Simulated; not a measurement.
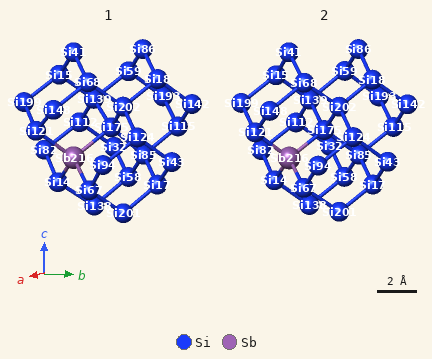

Two geometries of a defect cell of composition Si215Sb (cell charge +1), drawn at one scale. One is the start of a relaxation, the other its converged end. Style: ball-and-stick. Shown: the atoms within 5.0 Å of the atom that moves most (axes of the cell of the calculation (origin shifted)), slightly off an axis.

All numbers below come from an electronic-structure code, DFT, PBEsol, PAW, plane waves. Set-up: plane-wave cutoff 420 eV; k-point mesh 1 × 1 × 1; mesh shifted by (0.25, 0.25, 0.25); no spin polarisation; atoms relaxed in a fixed cell; force threshold 0.03 eV/Å; at most 80 steps.

**Which of the two is the end point?**

Structure 1 is the relaxed one. The largest moves, 0.21 Å, are those of Si67 and Si175. Si175 goes along [−2 3 3]. By element the largest moves are Si 0.21 Å, Sb 0.03 Å. The cell doesn't change. Among the contacts that change: Si121–Sb216 2.351 → 2.558 Å, Si14–Sb216 2.371 → 2.558 Å, Si175–Sb216 2.381 → 2.558 Å, Si18–Si202 2.267 → 2.346 Å. Bond angles that change, for instance: Si18–Si202–Si175 110.1° → 104.3°, Si85–Si175–Si139 108.3° → 113.4°, Si85–Si175–Sb216 110.2° → 105.1°. After 3 geometry steps the energy has fallen by 2.898 eV per cell of the calculation. Largest force component: 1.9 eV/Å at the start, 0.021 eV/Å at the end.

Limits of the set-up: the cell is charged, on a uniform background, and energies carry no finite-size correction.

The PBEsol relaxation behind this (216 atoms in its input) needed 9.5 s (wall time) on one NVIDIA GB200 GPU, with 8 threads of Arm Neoverse V2. The command was `dft run in.yaml --threads 8 --pin off --max-ram 118750MiB --runs-dir r --events-out ev --progress --plain --backend cuda --devices 0, --max-vram 170GiB`. The host was shared, and the program was a development build.
